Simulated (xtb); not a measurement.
**Si2N2H6Cl2 (SMILES N[SiH](Cl)[SiH](N)Cl) at GFN2-xTB**

Wanted: a structure relaxation of Si2N2H6Cl2. 

The results are computed with xtb 6.7.1 later snapshot.

1 further run of the same task is left out (set aside as unsound or not needed).

## 1. The system as given

Si2N2H6Cl2: 12 atoms, total charge 0, spin state singlet. SMILES: `N[SiH](Cl)[SiH](N)Cl`. The shape comes from a force field and isn't a relaxed structure. This is one conformer, not always the lowest. The run starts from this shape.

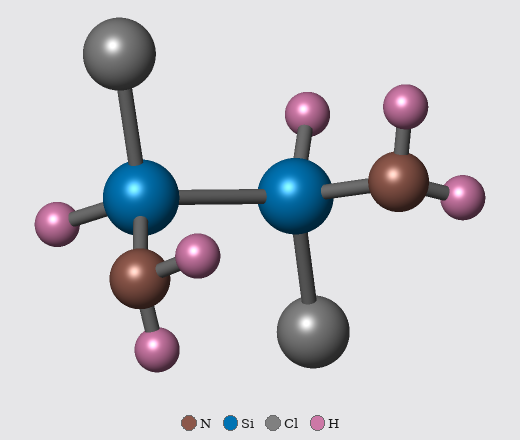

Viewed from a chosen angle; nitrogen brown, silicon blue, chlorine grey, hydrogen pink.

## 2. A geometry optimisation at GFN2-xTB

The input, input.xyz:

```xyz
12

N     -0.59370     0.67630     2.10460
Si    -0.02890     1.31090     0.65290
Cl     1.95600     1.83240     0.88080
Si    -0.13170    -0.22300    -1.15700
N      0.58030    -1.74120    -0.80680
Cl    -2.11210    -0.59470    -1.62310
H      0.03200    -0.16670     2.36780
H     -1.53590     0.31680     2.03040
H     -0.82350     2.52380     0.33700
H      0.55850     0.19650    -2.41440
H      1.60470    -1.65890    -0.88630
H      0.31210    -2.41740    -1.54670
```

Run with:

```bash
$ xtb input.xyz -o tight -u 0 > input.out
```

Standard output:

```text
* xtb version 6.7.1
[...]
          :  # basis functions                  54          :
[...]
          :  # electrons                        38          :
[...]
          :  Hamiltonian                  GFN2-xTB          :
[...]
          :  net charge                          0          :
          :  unpaired electrons                  0          :
[...]
   *** convergence criteria satisfied after 14 iterations ***
[...]
   *** GEOMETRY OPTIMIZATION CONVERGED AFTER 19 ITERATIONS ***
[...]
   *** convergence criteria satisfied after 3 iterations ***
[...]
         ::                     SUMMARY                     ::
         :::::::::::::::::::::::::::::::::::::::::::::::::::::
         :: total energy             -21.583192074965 Eh    ::
         :: gradient norm              0.000537845407 Eh/a0 ::
         :: HOMO-LUMO gap              4.453044441201 eV    ::
         ::.................................................::
         :: SCC energy               -21.729281990816 Eh    ::
         :: -> isotropic ES            0.056742230146 Eh    ::
         :: -> anisotropic ES          0.001079105590 Eh    ::
         :: -> anisotropic XC          0.001772101590 Eh    ::
         :: -> dispersion             -0.010329318255 Eh    ::
         :: repulsion energy           0.146089915850 Eh    ::
         :: add. restraining           0.000000000000 Eh    ::
         :: total charge              -0.000000000000 e     ::
         :::::::::::::::::::::::::::::::::::::::::::::::::::::
[...]
        19        2.0000           -0.3708183             -10.0905 (HOMO)
        20                         -0.2071719              -5.6374 (LUMO)
[...]
     #   Z          covCN         q      C6AA      α(0)
     1   7          2.541    -0.395    30.258     8.169
     2  14          3.485     0.457   102.286    19.605
     3  17          0.805    -0.312   109.056    15.975
     4  14          3.483     0.453   102.475    19.629
     5   7          2.542    -0.395    30.255     8.169
     6  17          0.804    -0.315   109.145    15.982
     7   1          0.861     0.172     1.263     1.761
     8   1          0.861     0.160     1.336     1.810
     9   1          0.918    -0.078     4.858     3.447
    10   1          0.916    -0.075     4.760     3.412
    11   1          0.861     0.161     1.331     1.807
    12   1          0.861     0.167     1.289     1.779
[...]
     #   Z sym  total        # sym  WBO       # sym  WBO       # sym  WBO
 ---------------------------------------------------------------------------
     1   7      3.223 --     2      1.196     8      0.964     7      0.954
     2  14      3.965 --     1      1.196     3      1.029     9      0.881
                             4      0.750
     3  17      1.118 --     2      1.029
     4  14      3.966 --     5      1.203     6      1.024    10      0.876
                             2      0.750
     5   7      3.230 --     4      1.203    11      0.964    12      0.955
     6  17      1.114 --     4      1.024
     7   1      0.971 --     1      0.954
     8   1      0.974 --     1      0.964
     9   1      0.993 --     2      0.881
    10   1      0.994 --     4      0.876
    11   1      0.974 --     5      0.964
[...]
molecular dipole:
                 x           y           z       tot (Debye)
 q only:        0.131      -0.438       0.107
   full:        0.185      -0.681       0.042       1.796
molecular quadrupole (traceless):
[...]
          | TOTAL ENERGY              -21.583192074965 Eh   |
          | GRADIENT NORM               0.000537845407 Eh/α |
          | HOMO-LUMO GAP               4.453044441201 eV   |
           -------------------------------------------------
[...]
```

Standard error:

```text
normal termination of xtb
```

It also wrote xtbopt.xyz:

```text
12
 energy: -21.583192074965 gnorm: 0.000537845407 xtb: 6.7.1
N           -0.59531695853336        0.61694364060743        2.03794359724288
Si          -0.00416210408375        1.21485673113865        0.53308196049359
Cl           1.95953377465071        1.58114021054522        0.90257378503432
Si          -0.15691067017355       -0.16556559330727       -1.31602425424409
N            0.62863607304625       -1.65343745634011       -0.94745114116214
Cl          -2.08510453875368       -0.71410929608805       -1.65759343916148
H           -0.01554402842350        0.01356751034058        2.60040428859775
H           -1.55855995906008        0.33236368388818        2.10600010185892
H           -0.66316426350475        2.51334326880841        0.37221513304974
H            0.26909465450887        0.43750190787361       -2.59028679038759
H            1.57053583078336       -1.64596770769722       -0.59304175975842
H            0.46876218954135       -2.47583689977017       -1.50862148156420
```

Wall time 0.33 s (1 thread of Arm Neoverse N1, shared host).

The path in brief:

```
step  energy from the first frame kept (eV)
   0                                 0.0000
   1                                -0.3211
   2                                -0.4211
   3                                -0.4630
   4                                -0.4796
   5                                -0.4909
   6                                -0.4959
   7                                -0.4968
   8                                -0.4977
   9                                -0.4981
  10                                -0.4988
  11                                -0.4993
  12                                -0.4998
  13                                -0.5002
  14                                -0.5004
  15                                -0.5005
  16                                -0.5006
  17                                -0.5006
  18                                -0.5006
```

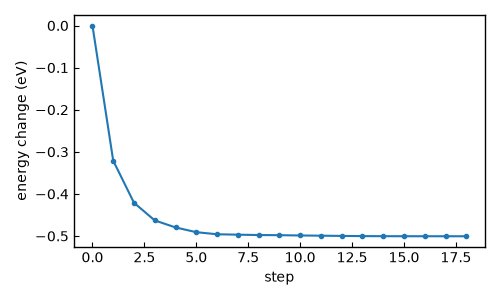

Energy along the run.

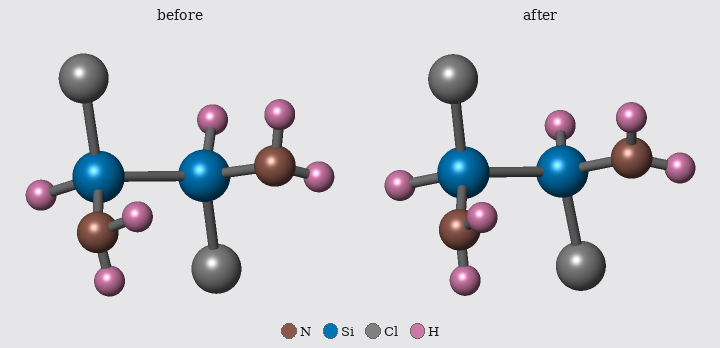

Before and after, at one scale.

After the run. Bond lengths: N1–Si2 1.724 Å, Si2–Cl3 2.031 Å, Si2–Si4 2.313 Å, Si4–N5 1.722 Å, Si4–Cl6 2.034 Å, N1–H7 1.008 Å, N1–H8 1.007 Å, Si2–H9 1.465 Å, Si4–H10 1.473 Å, N5–H11 1.006 Å, N5–H12 1.008 Å. Some angles: N1–Si2–Cl3 103.6°, N1–Si2–Si4 117.9°, Cl3–Si2–Si4 108.5°, Si2–Si4–N5 108.3°, Si2–Si4–Cl6 111.0°, N5–Si4–Cl6 103.6°, N1–Si2–H9 104.4°, Cl3–Si2–H9 107.2°, Si4–Si2–H9 114.3°, Si2–N1–H7 119.8°.

## 3. What came out

Level: GFN2-xTB.

| quantity | value |
| --- | --- |
| total energy at the end | -21.58319 Eh |
| dipole moment | 1.80 D |
| HOMO energy | -10.09 eV |
| LUMO energy | -5.64 eV |
| HOMO–LUMO gap | 4.45 eV |
| dispersion energy | -27.12 kJ/mol |
| mean polarisability (D4 model) | 101.5 bohr³ |

At the final geometry: Bond lengths: N1–Si2 1.724 Å, Si2–Cl3 2.031 Å, Si2–Si4 2.313 Å, Si4–N5 1.722 Å, Si4–Cl6 2.034 Å, N1–H7 1.008 Å, N1–H8 1.007 Å, Si2–H9 1.465 Å, Si4–H10 1.473 Å, N5–H11 1.006 Å, N5–H12 1.008 Å. Some angles: N1–Si2–Cl3 103.6°, N1–Si2–Si4 117.9°, Cl3–Si2–Si4 108.5°, Si2–Si4–N5 108.3°, Si2–Si4–Cl6 111.0°, N5–Si4–Cl6 103.6°, N1–Si2–H9 104.4°, Cl3–Si2–H9 107.2°, Si4–Si2–H9 114.3°, Si2–N1–H7 119.8°. The optimisation took 19 steps and changed the energy by -0.501 eV. Mulliken charges run from -0.39 on N1 to +0.46 on Si2.
